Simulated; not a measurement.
# Al3Pd2: a trial structure relaxed, part 2 of 3

The task: take a trial cell of Al3Pd2 to zero force and stress.

DFT PBE, scalar-relativistic, plane waves, PAW. The steps go on from the part before.

## 3. Rough relaxation on the coarse mesh

The input, input.yaml:

```yaml
crystal:
  lattice:
    - [5.33712276, 0.0, 0.0]
    - [0.0, 5.33712276, 0.0]
    - [0.0, 0.0, 5.33712276]
  atoms:
    - { symbol: Al, position: [0.0, 0.5, 0.5] }
    - { symbol: Al, position: [0.0, 0.5, 0.0] }
    - { symbol: Al, position: [0.5, 0.0, 0.5] }
    - { symbol: Al, position: [0.0, 0.0, 0.5] }
    - { symbol: Al, position: [0.5, 0.0, 0.0] }
    - { symbol: Al, position: [0.5, 0.5, 0.0] }
    - { symbol: Pd, position: [0.25, 0.25, 0.25] }
    - { symbol: Pd, position: [0.25, 0.75, 0.75] }
    - { symbol: Pd, position: [0.75, 0.75, 0.25] }
    - { symbol: Pd, position: [0.75, 0.25, 0.75] }
basis:
  ecutwfc: 420
kpoints:
  mp_grid: { grid: [4, 4, 4] }
hamiltonian:
  xc: pbe
scf:
  occupations: { method: gaussian, width: 0.1 }
  lower_state_search: "off"
output:
  forces: true
  stress: true
  eigenvalues: true
relax:
  adjacent_minimum: "off"
  f_tol: 0.04
  max_steps: 70
  cell: { stress_tol: 0.4 }
```

Command:

```sh
> dft run input.yaml --threads 1 --pin off --max-ram 2560MiB --backend cpu --events-out ev --progress --plain --runs-dir out
```

The log of the run:

```text
Warning: RAYON_NUM_THREADS=1 ignored (pool sized by the plan → 1); use --threads N
Engine: dft, x86_64-unknown-linux-gnu
Pseudopotentials: kind: paw
Pseudopotential: Al, paw, valence charge 3, recommended cutoff 420 eV (normal), Al.paw
Pseudopotential: Pd, paw, valence charge 18, recommended cutoff 420 eV (normal), Pd.paw
Functional definition: PBE
  parameter kappa = 0.804
  parameter beta = 0.06672455060314922
  exchange = pbe_x(kappa = kappa, mu = beta*pi^2/3)
  correlation = pbe_c(beta = beta)
Crystal: 10 atoms, lattice volume = 152.027 Å³
Basis set: ecut = 420 eV, 2945 PW (Γ), exchange–correlation on 72×72×72 points (8 copies of the dense FFT grid, shifted against one another)
Bands: 55, of which v1, the nominal top of the filled ones, is band 45 counted from 1 (44 counted from 0)
Symmetry: 48 space group operations
Space group: Pn-3m (ITA 224), of the structure as read, at distance tolerance 5.3e-5 Å
k-points: 10 of 64
Non-local potential: Al, projectors of the file, l = 0: 2, l = 1: 2, l = 2: 1
Non-local potential: Pd, projectors of the file, l = 0: 2, l = 1: 2, l = 2: 2, l = 3: 1
PAW form: soft (Blöchl's): semilocal exchange-correlation on the pseudo side does not see the compensation charge
PAW one-centre angular grid: Al, 110 points (default); XC on 64 Gauss nodes
PAW one-centre angular grid: Pd, 590 points (default); XC on 64 Gauss nodes
Initial density: superposition of atomic densities (neutral atoms: chi_scale 0, normalization atom), corrected by the library's trained network
Initial wavefunctions: pseudopotential atomic-orbital guess
Functional: x = pbe(κ = 0.804, μ = 0.2195149727645171), c = pbe(β = 0.06672455060314922)
SCF iter   1: F=—  HF=-31114.785663 eV  |F-HF|=—  |Δ(HF+E_count)|=         —  Δρ=2.40e-3  dr2=6.64e-3  ethr=1.77e-3  ⟨swp⟩=8.3  Hψ=2400  notcnv=0  defer=3
preconditioner: auto → Kerker (q_TF=auto, 2.500 Å⁻¹)  [metal: Δε(μ)=0.074 eV  Ē_g=7.786 eV  σ=0.100 eV  W_gap=0.38  n_scr=32 (ndim 8)  ℏωp=22.9 eV  f_vac=0.000  D(μ)=5.33/eV (n_scr^D=32)]
SCF iter   2: F=—  HF=-31114.787384 eV  |F-HF|=—  |Δ(HF+E_count)|=   1.72e-3  Δρ=1.37e-3  dr2=2.31e-3  ethr=7.38e-6  ⟨swp⟩=2.0  Hψ=914  notcnv=0  defer=4
SCF iter   3: F=—  HF=-31114.787536 eV  |F-HF|=—  |Δ(HF+E_count)|=   1.52e-4  Δρ=3.65e-4  dr2=2.53e-4  ethr=2.56e-6  ⟨swp⟩=2.0  Hψ=666  notcnv=0  defer=4
SCF iter   4: F=—  HF=-31114.787509 eV  |F-HF|=—  |Δ(HF+E_count)|=   2.61e-5  Δρ=1.40e-4  dr2=2.44e-5  ethr=2.81e-7  ⟨swp⟩=2.0  Hψ=803  notcnv=0  defer=4
SCF iter   5: F=—  HF=-31114.786768 eV  |F-HF|=—  |Δ(HF+E_count)|=   7.42e-4  Δρ=4.42e-5  dr2=2.28e-6  ethr=2.72e-8  ⟨swp⟩=2.0  Hψ=806  notcnv=0  defer=4
SCF iter   6: F=—  HF=-31114.786768 eV  |F-HF|=—  |Δ(HF+E_count)|=   5.39e-8  Δρ=1.32e-5  dr2=2.04e-7  ethr=2.54e-9  ⟨swp⟩=2.0  Hψ=745  notcnv=0  defer=4
SCF iter   7: F=-31114.786768 eV  HF=-31114.786768 eV  |F-HF|=1.33e-9  |Δ(HF+E_count)|=   5.80e-8  Δρ=2.37e-6  dr2=1.15e-8  ethr=1.11e-10  ⟨swp⟩=9.8  Hψ=2235  notcnv=0
SCF 1 converged in 7 iterations: F = -31114.786768 eV  dr2 = 1.15e-8
relax step   1: F+E_penalty+E_count = -31114.78676779 eV  Δ(F+E_penalty+E_count) = +0.000e0 eV  max|allowed force component| = 1.758e-17 eV/Å  Δτ_max = 0.0000 Å  P = +42.943 GPa  Ω = 152.027 Å³  (7 SCF iters, dr2 threshold 1.00e-7 eV, accepted)
Crystal: 10 atoms, lattice volume = 175.363 Å³
Basis set: ecut = 420 eV, 3407 PW (Γ), exchange–correlation on 72×72×72 points (8 copies of the dense FFT grid, shifted against one another)
Initial density: handed on by an earlier stage of this run
Initial wavefunctions: those handed on with the density
iter 1 solved again at ethr=1.30e-3 eV; its pass at ethr=3.10e-3 eV (dr2=1.17e0 eV) is discarded
SCF iter   1: F=—  HF=-31119.078952 eV  |F-HF|=—  |Δ(HF+E_count)|=         —  Δρ=1.99e-2  dr2=1.18e0  ethr=1.30e-3  ⟨swp⟩=1.4  Hψ=2909  notcnv=0
preconditioner: auto → Kerker (q_TF=auto, 2.441 Å⁻¹)  [metal: Δε(μ)=0.081 eV  Ē_g=7.145 eV  σ=0.100 eV  W_gap=0.43  n_scr=32 (ndim 8)  ℏωp=21.4 eV  f_vac=0.000  D(μ)=5.38/eV (n_scr^D=32)]
SCF iter   2: F=—  HF=-31118.806886 eV  |F-HF|=—  |Δ(HF+E_count)|=   2.72e-1  Δρ=9.44e-3  dr2=1.22e-1  ethr=1.30e-3  ⟨swp⟩=2.3  Hψ=891  notcnv=0
preconditioner: auto → Resta (q_TF=auto, 2.441 Å⁻¹)  ε∞=10.3  [insulator: Δε(μ)=0.248 eV  Ē_g=6.991 eV  σ=0.100 eV  W_gap=0.54  n_scr=32 (ndim 8)  ℏωp=21.4 eV  f_vac=0.000  D(μ)=6.21/eV (n_scr^D=56)  ε∞_Penn≈10.3]
SCF iter   3: F=—  HF=-31118.775651 eV  |F-HF|=—  |Δ(HF+E_count)|=   3.12e-2  Δρ=3.83e-3  dr2=3.21e-2  ethr=1.35e-4  ⟨swp⟩=2.0  Hψ=1033  notcnv=0
SCF iter   4: F=—  HF=-31118.766681 eV  |F-HF|=—  |Δ(HF+E_count)|=   8.97e-3  Δρ=4.98e-4  dr2=5.98e-4  ethr=3.57e-5  ⟨swp⟩=2.0  Hψ=801  notcnv=0
SCF iter   5: F=—  HF=-31118.765335 eV  |F-HF|=—  |Δ(HF+E_count)|=   1.35e-3  Δρ=1.29e-4  dr2=4.74e-5  ethr=6.64e-7  ⟨swp⟩=2.0  Hψ=796  notcnv=0
SCF iter   6: F=—  HF=-31118.765337 eV  |F-HF|=—  |Δ(HF+E_count)|=   1.86e-6  Δρ=3.09e-5  dr2=2.71e-6  ethr=5.27e-8  ⟨swp⟩=2.0  Hψ=803  notcnv=0
SCF iter   7: F=-31118.765337 eV  HF=-31118.765337 eV  |F-HF|=6.55e-8  |Δ(HF+E_count)|=   6.91e-7  Δρ=9.27e-6  dr2=1.86e-7  ethr=1.11e-9  ⟨swp⟩=9.5  Hψ=2449  notcnv=0
SCF 2 converged in 7 iterations: F = -31118.765337 eV  dr2 = 1.86e-7
relax step   2: F+E_penalty+E_count = -31118.76533744 eV  Δ(F+E_penalty+E_count) = -3.979e0 eV  max|allowed force component| = 2.405e-17 eV/Å  Δτ_max = 0.0000 Å  P = +14.864 GPa  Ω = 175.363 Å³  energy of the carried Pulay correction = -1.131e-2 eV  (7 SCF iters, dr2 threshold 1.00e-6 eV, accepted)
Crystal: 10 atoms, lattice volume = 190.829 Å³
Basis set: ecut = 420 eV, 3743 PW (Γ), exchange–correlation on 72×72×72 points (8 copies of the dense FFT grid, shifted against one another)
iter 1 solved again at ethr=5.11e-4 eV; its pass at ethr=3.10e-3 eV (dr2=4.60e-1 eV) is discarded
SCF iter   1: F=—  HF=-31119.747132 eV  |F-HF|=—  |Δ(HF+E_count)|=         —  Δρ=1.20e-2  dr2=4.78e-1  ethr=5.11e-4  ⟨swp⟩=1.1  Hψ=2509  notcnv=0
preconditioner: auto → Kerker (q_TF=auto, 2.407 Å⁻¹)  [metal: Δε(μ)=0.039 eV  Ē_g=6.581 eV  σ=0.100 eV  W_gap=0.21  n_scr=32 (ndim 8)  ℏωp=20.5 eV  f_vac=0.000  D(μ)=5.54/eV (n_scr^D=32)]
SCF iter   2: F=—  HF=-31119.644419 eV  |F-HF|=—  |Δ(HF+E_count)|=   1.03e-1  Δρ=5.50e-3  dr2=4.08e-2  ethr=5.11e-4  ⟨swp⟩=2.0  Hψ=886  notcnv=0
preconditioner: auto → Resta (q_TF=auto, 2.407 Å⁻¹)  ε∞=11.0  [insulator: Δε(μ)=0.281 eV  Ē_g=6.487 eV  σ=0.100 eV  W_gap=0.52  n_scr=32 (ndim 8)  ℏωp=20.5 eV  f_vac=0.000  D(μ)=6.13/eV (n_scr^D=32)  ε∞_Penn≈11.0]
SCF iter   3: F=—  HF=-31119.634623 eV  |F-HF|=—  |Δ(HF+E_count)|=   9.80e-3  Δρ=2.40e-3  dr2=1.28e-2  ethr=4.53e-5  ⟨swp⟩=2.0  Hψ=1047  notcnv=0
SCF iter   4: F=—  HF=-31119.630858 eV  |F-HF|=—  |Δ(HF+E_count)|=   3.77e-3  Δρ=2.78e-4  dr2=2.27e-4  ethr=1.42e-5  ⟨swp⟩=2.0  Hψ=800  notcnv=0
SCF iter   5: F=—  HF=-31119.630051 eV  |F-HF|=—  |Δ(HF+E_count)|=   8.06e-4  Δρ=7.22e-5  dr2=1.66e-5  ethr=2.52e-7  ⟨swp⟩=2.0  Hψ=797  notcnv=0
SCF iter   6: F=-31119.630053 eV  HF=-31119.630053 eV  |F-HF|=2.58e-7  |Δ(HF+E_count)|=   1.33e-6  Δρ=1.71e-5  dr2=9.97e-7  ethr=1.11e-9  ⟨swp⟩=8.4  Hψ=2665  notcnv=0
SCF 3 converged in 6 iterations: F = -31119.630053 eV  dr2 = 9.97e-7
relax step   3: F+E_penalty+E_count = -31119.63005305 eV  Δ(F+E_penalty+E_count) = -8.647e-1 eV  max|allowed force component| = 2.556e-17 eV/Å  Δτ_max = 0.0000 Å  P = +3.907 GPa  Ω = 190.829 Å³  energy of the carried Pulay correction = -1.797e-2 eV  (6 SCF iters, dr2 threshold 1.00e-6 eV, accepted)
[... 12 lines left out ...]
relax step   4: F+E_penalty+E_count = -31119.71245366 eV  Δ(F+E_penalty+E_count) = -8.240e-2 eV  max|allowed force component| = 1.327e-17 eV/Å  Δτ_max = 0.0000 Å  P = +0.568 GPa  Ω = 197.022 Å³  energy of the carried Pulay correction = -2.047e-2 eV  (6 SCF iters, dr2 threshold 1.00e-6 eV, accepted)
[... 9 lines left out ...]
relax step   5: F+E_penalty+E_count = -31119.71402173 eV  Δ(F+E_penalty+E_count) = -1.568e-3 eV  max|allowed force component| = 1.446e-17 eV/Å  Δτ_max = 0.0000 Å  P = -0.002 GPa  Ω = 198.173 Å³  energy of the carried Pulay correction = -2.093e-2 eV  (5 SCF iters, dr2 threshold 8.06e-7 eV, accepted)
[... 10 lines left out ...]
relax step   6: F+E_penalty+E_count = -31119.78771802 eV  Δ(F+E_penalty+E_count) = -7.370e-2 eV  max|allowed force component| = 1.700e-17 eV/Å  Δτ_max = 0.0000 Å  P = +0.621 GPa  Ω = 198.173 Å³  stress off target by 6.21e-1 GPa  SCF on the basis re-selected at this cell (its energy is not comparable with the rows above)  (5 SCF iters)
[... 10 lines left out ...]
relax step   7: F+E_penalty+E_count = -31119.79000566 eV  Δ(F+E_penalty+E_count) = -2.288e-3 eV  max|allowed force component| = 1.532e-17 eV/Å  Δτ_max = 0.0000 Å  P = +0.062 GPa  Ω = 199.438 Å³  energy of the carried Pulay correction = -3.946e-4 eV  (5 SCF iters, dr2 threshold 9.64e-7 eV, accepted)
iter 1 solved again at ethr=3.85e-8 eV; its pass at ethr=3.10e-3 eV (dr2=3.47e-5 eV) is discarded
SCF iter   1: F=—  HF=-31119.790048 eV  |F-HF|=—  |Δ(HF+E_count)|=         —  Δρ=1.06e-5  dr2=2.86e-7  ethr=3.85e-8  ⟨swp⟩=3.5  Hψ=3813  notcnv=0
preconditioner: auto → Kerker (q_TF=auto, 2.389 Å⁻¹)  [metal: Δε(μ)=0.019 eV  Ē_g=6.202 eV  σ=0.100 eV  W_gap=0.11  n_scr=32 (ndim 8)  ℏωp=20.0 eV  f_vac=0.000  D(μ)=5.92/eV (n_scr^D=32)]
SCF iter   2: F=—  HF=-31119.790322 eV  |F-HF|=—  |Δ(HF+E_count)|=   2.74e-4  Δρ=7.77e-6  dr2=2.68e-7  ethr=3.18e-10  ⟨swp⟩=2.2  Hψ=903  notcnv=0
SCF iter   3: F=—  HF=-31119.790322 eV  |F-HF|=—  |Δ(HF+E_count)|=   5.04e-9  Δρ=4.47e-6  dr2=1.18e-7  ethr=2.98e-10  ⟨swp⟩=1.0  Hψ=550  notcnv=0
SCF iter   4: F=—  HF=-31119.790322 eV  |F-HF|=—  |Δ(HF+E_count)|=   9.55e-9  Δρ=2.28e-6  dr2=1.28e-8  ethr=1.31e-10  ⟨swp⟩=2.0  Hψ=843  notcnv=0
SCF iter   5: F=-31119.790322 eV  HF=-31119.790322 eV  |F-HF|=2.40e-9  |Δ(HF+E_count)|=   3.36e-9  Δρ=1.25e-6  dr2=4.42e-9  ethr=7.11e-12  ⟨swp⟩=7.0  Hψ=2048  notcnv=0
SCF 8 converged in 5 iterations: F = -31119.790322 eV  dr2 = 4.42e-9
relax step   8: F+E_penalty+E_count = -31119.79032211 eV  Δ(F+E_penalty+E_count) = -3.165e-4 eV  max|allowed force component| = 1.451e-17 eV/Å  Δτ_max = 0.0000 Å  P = +0.059 GPa  Ω = 199.438 Å³  stress off target by 5.90e-2 GPa  SCF on the basis re-selected at this cell (its energy is not comparable with the rows above)  (5 SCF iters)
basis re-selected at this cell: Δ(F+E_penalty+E_count) = -3.165e-4 eV, ΔP = -0.003 GPa vs the last step (what re-selecting the basis moved, of the pressure what is left beyond the Pulay correction that the steps carried, after the strain that the cell walked since its last selection, with what the two solves' SCF thresholds leave and, on support functions, any second-order correction that the steps lacked; it is no measure of the basis error at this ecutwfc). This SCF's stress stands 5.90e-2 GPa from its target on what of the cell is left free (relax.cell.stress_tol is 4.00e-1 GPa) and its largest allowed force component is 1.45e-17 eV/Å (relax.f_tol is 4.00e-2 eV/Å): within both
SCF converged after 5 iterations
Free energy (F): -31119.790322 eV
Harris-Foulkes:  -31119.790322 eV  (|F-HF|=2.40e-9)
Internal energy: -31119.760737 eV  (E = F + TS)
E sigma→0 (E₀):  -31119.775529 eV
Entropy (-TS):   -0.029585 eV (-2.959 meV/atom)
Fermi energy:    8.862482 eV
--- Per-component energies (eV) ---
  E_band       = -1298.683983
  E_kinetic    = 2197.595528
  E_local      = -12398.168291  (includes V_loc(G=0)·N_el)
  E_nonlocal   = 924.372633
  E_hartree    = 5171.093582
  E_xc         = -913.335024
  E_vxc        = -1020.206657  (∫ρ·V_xc dr)
  E_paw        = -17806.133710  (= ΣΔE_a)
  E_vpaw       = -1344.473421  (= ΣTr[D̂ρ^β])
  E_aug_tail   = 0.000784  (compensation charges beyond the density's cutoff)
  E_ewald      = -8295.186237
  E_smearing   = -0.029585  (= −TS)
  E_closure    = 0.000000  (closes the sum)
  Σ components = -31119.790322   (vs F -31119.790322, Δ=0.00e0)
--- Forces (eV/Å), atoms counted from 1 ---
  atom   1  Al    -0.00000000    -0.00000000    -0.00000000
  atom   2  Al    -0.00000000    -0.00000000    -0.00000000
  atom   3  Al     0.00000000     0.00000000     0.00000000
  atom   4  Al     0.00000000    -0.00000000    -0.00000000
  atom   5  Al     0.00000000     0.00000000     0.00000000
  atom   6  Al    -0.00000000     0.00000000     0.00000000
  atom   7  Pd     0.00000000    -0.00000000    -0.00000000
  atom   8  Pd     0.00000000     0.00000000    -0.00000000
  atom   9  Pd    -0.00000000     0.00000000    -0.00000000
  atom  10  Pd     0.00000000    -0.00000000    -0.00000000
  max |Σ_I F_I| component: 3.18e-18 eV/Å
--- Stress (GPa, compression-positive) ---
        0.059011       0.000000      -0.000000
        0.000000       0.059011      -0.000000
       -0.000000      -0.000000       0.059011
  P = ⅓ Tr σ = 0.0590 GPa (0.590 kbar)
--- Band table (eV; the first three rows and the last of 10) ---
  k-point 0: bands = ["-75.8752", "-75.8751", "-75.8751", "-75.8751", "-41.7252", "-41.7252", "-41.7235", "-41.7235", "-41.7235", "-41.7227", "-41.7227", "-41.7227", "-41.4151", "-41.4135", "-41.4135", "-41.4135", "0.1202", "3.4250", "3.4250", "3.4779", "3.4779", "3.7952", "3.7952", "3.7952", "4.9580", "4.9580", "4.9580", "5.4290", "5.4290", "5.4290", "5.6454", "5.7970", "5.7970", "5.8859", "5.8859", "5.8859", "6.1341", "6.1341", "6.1341", "7.0112", "7.4138", "7.4138", "7.4138", "7.5711", "7.5711", "7.5711", "10.0528", "10.0528", "10.0528", "11.6441", "11.6441", "13.0512", "13.0512", "13.0512", "14.0630"]
  k-point 1: bands = ["-75.8752", "-75.8751", "-75.8751", "-75.8751", "-41.7249", "-41.7248", "-41.7237", "-41.7234", "-41.7234", "-41.7231", "-41.7228", "-41.7228", "-41.4148", "-41.4137", "-41.4135", "-41.4135", "0.3857", "2.3280", "3.4194", "3.4595", "3.5805", "3.9974", "3.9974", "4.1192", "5.0258", "5.0258", "5.1202", "5.2161", "5.2161", "5.6469", "5.6469", "5.6548", "5.6687", "5.7399", "5.8383", "6.0316", "6.0316", "6.0961", "6.1169", "6.7196", "7.1212", "7.2670", "7.2670", "8.0598", "8.0598", "8.7961", "9.1498", "10.0155", "10.0155", "12.1969", "12.4162", "12.4240", "12.4240", "13.1644", "13.3173"]
  k-point 2: bands = ["-75.8752", "-75.8752", "-75.8751", "-75.8751", "-41.7243", "-41.7243", "-41.7240", "-41.7240", "-41.7233", "-41.7233", "-41.7229", "-41.7229", "-41.4143", "-41.4143", "-41.4135", "-41.4135", "1.1564", "1.1564", "3.4280", "3.4280", "3.8552", "3.8552", "4.4485", "4.4485", "4.6635", "4.6635", "5.1663", "5.1663", "5.4272", "5.4272", "5.4509", "5.4509", "5.9148", "5.9148", "5.9269", "5.9269", "5.9625", "5.9625", "6.3386", "6.3386", "7.1894", "7.1894", "7.7745", "7.7745", "8.4105", "8.4105", "10.3983", "10.3983", "11.0740", "11.0740", "11.1872", "11.1872", "13.0282", "13.0282", "13.6397"]
  k-point 9: bands = ["-75.8751", "-75.8751", "-75.8751", "-75.8751", "-41.7249", "-41.7249", "-41.7249", "-41.7229", "-41.7229", "-41.7229", "-41.7228", "-41.7228", "-41.4150", "-41.4135", "-41.4135", "-41.4135", "2.0153", "2.0153", "2.0153", "3.3832", "3.3832", "3.3832", "4.5333", "4.5333", "4.5333", "5.0010", "5.0010", "5.3453", "5.3453", "5.3453", "5.3777", "5.7366", "5.7366", "5.8396", "5.8396", "5.8396", "5.9687", "5.9687", "5.9687", "6.0498", "6.5328", "6.9487", "6.9487", "6.9487", "10.2582", "10.2582", "10.2582", "11.3884", "11.3884", "12.7634", "12.7634", "12.7634", "13.5972", "13.5972", "13.5972"]
--- Relaxed structure (6 steps of the walk, 6 accepted, 2 SCFs on fresh bases) ---
  F+E_penalty+E_count = -31119.79032211 eV   max|allowed force component| = 1.451e-17 eV/Å   (the final SCF, on the basis selected at the relaxed cell)
  cell:  # Å, volume = 199.4383 Å³
    - [5.842555249625281, 4.180872920940624e-33, 3.177784408238939e-33]
    - [3.153710283934099e-33, 5.842555249625281, 0.0]
    - [3.0493890786131232e-33, 0.0, 5.842555249625281]
  atoms:
    - { symbol: Al, position: [8.611759418523767e-34, 0.49999999999999994, 0.49999999999999994] }
    - { symbol: Al, position: [1.0504371182789421e-33, 0.49999999999999994, 5.548829755777488e-34] }
    - { symbol: Al, position: [0.49999999999999994, -2.242801324322056e-34, 0.49999999999999994] }
    - { symbol: Al, position: [9.419925315876529e-34, -4.287648990182066e-34, 0.49999999999999994] }
    - { symbol: Al, position: [0.49999999999999994, -2.7239419515832346e-34, -1.0050651518706046e-33] }
    - { symbol: Al, position: [0.49999999999999994, 0.49999999999999994, 1.6245265146784976e-34] }
    - { symbol: Pd, position: [0.24999999999999997, 0.24999999999999997, 0.24999999999999997] }
    - { symbol: Pd, position: [0.24999999999999997, 0.7499999999999999, 0.7499999999999999] }
    - { symbol: Pd, position: [0.7499999999999999, 0.7499999999999999, 0.24999999999999997] }
    - { symbol: Pd, position: [0.7499999999999999, 0.24999999999999997, 0.7499999999999999] }
```

Run time: 99 s. Hardware: 1 thread of Intel Xeon at 2.50GHz (Skylake/Cascade Lake), shared host; peak memory 0.47 GiB.

The steps of the relaxation:

```
step  E - E(step 1) (eV/cell)  largest force component (eV/Å)  pressure (GPa)  volume (Å³)
   1                   0.0000                          0.0000           42.94       152.03
   2                  -3.9786                          0.0000           14.86       175.36
   3                  -4.8433                          0.0000            3.91       190.83
   4                  -4.9257                          0.0000            0.57       197.02
   5                  -4.9273                          0.0000            0.00       198.17
   6                  -5.0009                          0.0000            0.62       198.17
   7                  -5.0032                          0.0000            0.06       199.44
   8                  -5.0036                          0.0000            0.06       199.44
```

Step 1 is the start. Steps 6, 8 each repeat the geometry before them on a plane-wave basis chosen anew, so the energy can jump there without any move.

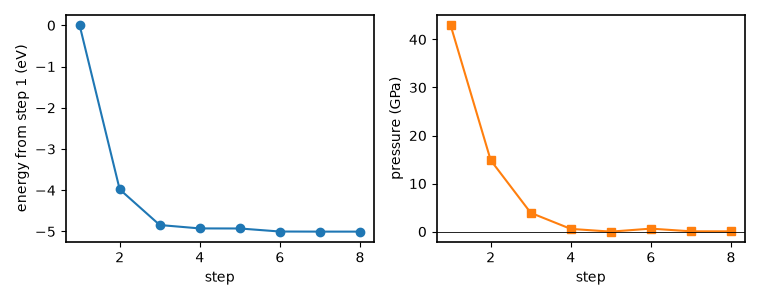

Energy and pressure along the relaxation.

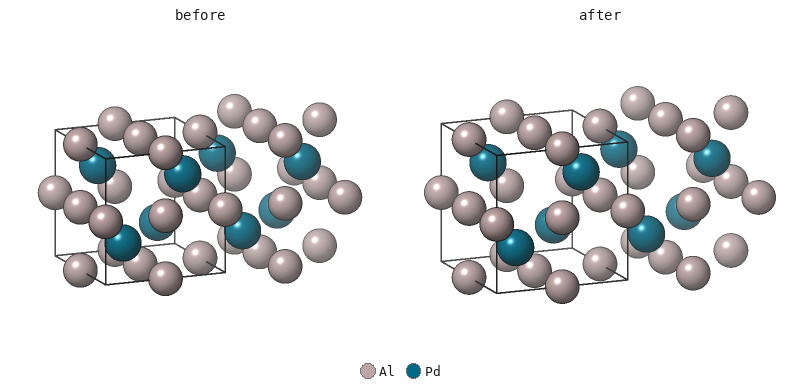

The structure before (left) and after (right) the relaxation, drawn at the same scale.

|  | before | after | change |
| --- | --- | --- | --- |
| a (Å) | 5.337 | 5.843 | +9.5 % |
| b (Å) | 5.337 | 5.843 | +9.5 % |
| c (Å) | 5.337 | 5.843 | +9.5 % |
| volume (Å³/atom) | 15.20 | 19.94 | +31.2 % |
| shortest distance (Å) | 2.311 | 2.530 | +9.5 % |
| space group (0.01 Å) | Pn-3m | Pn-3m | same |

Forces and stress were held to the start's 48 operations: a distortion of lower symmetry was not tested.

[end of part 2 of 3]
